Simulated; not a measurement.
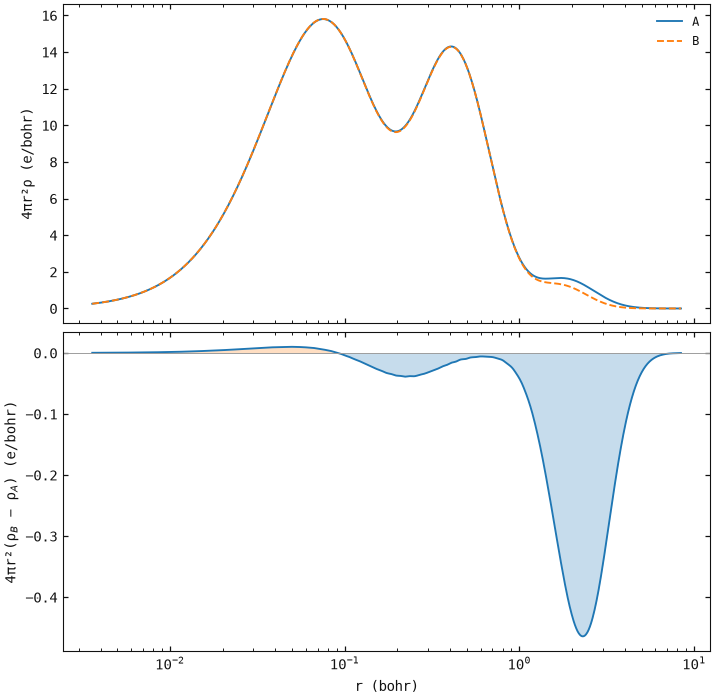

Two charge states of silicon were computed: Si²⁺ in [Ne] 3s2; Si⁺ in [Ne] 3s2 3p1 (high spin). Computed with the in-house radial solver: non-relativistic Kohn-Sham, PBEsol, spin-polarised, spherical densities, point nucleus.

The plot shows both radial densities and the radial density of run B less that of run A; on the logarithmic r axis, areas aren't charges.

**Which run is A and which is B? Where does the charge move?**

A is Si⁺ in [Ne] 3s2 3p1 (high spin); B is Si²⁺ in [Ne] 3s2. B holds hardly more charge than A anywhere and 1.0 electrons fewer where it is negative (most at r = 2.3 bohr), a net change of −1. The energy of B less that of A is 16.2 eV.

Time and hardware: two timed runs behind this needed 0.09 s of wall time each, on one thread (processor not recorded).
